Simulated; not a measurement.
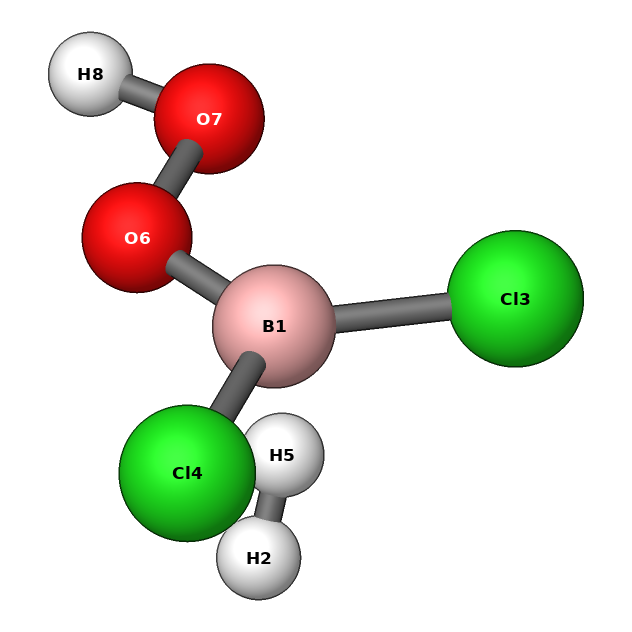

The questions are on Mulliken charges. Computed geometry: PBE0-D4/def2-TZVP optimisation. No frequency run is at hand to confirm it as a minimum. Method: RKS PBE0-D4/def2-TZVP.

Give the Mulliken charges atom by atom.

| atom | value (e) |
| --- | --- |
| B1 | 0.29 |
| H2 | 0.00 |
| Cl3 | −0.10 |
| Cl4 | −0.11 |
| H5 | 0.00 |
| O6 | −0.15 |
| O7 | −0.26 |
| H8 | 0.34 |

Mulliken values depend strongly on the basis set and can even reverse the polarity of a bond.

Time and hardware: the PBE0-D4/def2-TZVP run behind this (8 atoms in its input) took 3.7 min of wall time on 4 threads (processor not recorded). The program was a development build.
